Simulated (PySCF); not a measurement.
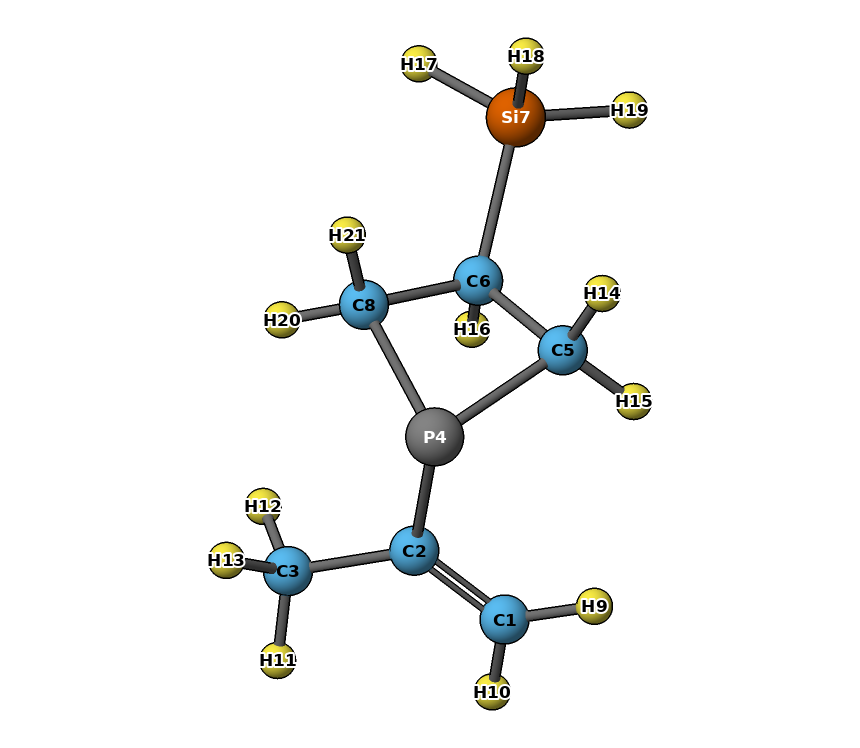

The questions are on Hirshfeld charges. The computed structure is the end point of a GFN2-xTB optimisation. No frequency run is at hand to confirm it as a minimum. Method: PBE0/pcSseg-1, gas phase (PySCF 2.14.0).

> Which atom carries the highest charge (most positive or least negative)?

Si7 (0.30 e).

> And the lowest?

C1, C3, C6, C8 (−0.12 e).

List the Hirshfeld charges.

```csv
atom,value (e)
C1,−0.12
C2,−0.04
C3,−0.12
P4,0.14
C5,−0.11
C6,−0.12
Si7,0.30
C8,−0.12
H9,0.04
H10,0.04
H11,0.05
H12,0.05
H13,0.04
H14,0.04
H15,0.04
H16,0.04
H17,−0.08
H18,−0.08
H19,−0.08
H20,0.04
H21,0.04
```

The geometry is semi-empirical. Around P, Si such bond lengths and angles can be off by a tenth of an ångström or more and by several degrees, and values that hang on the shape move with them.

Cost: the PBE0/pcSseg-1 NMR shielding run behind this (21 atoms in its input) took 55 s of wall time on one thread of Arm Neoverse V1, with a peak memory of 0.93 GiB. The host was shared with other jobs, which can slow a run.
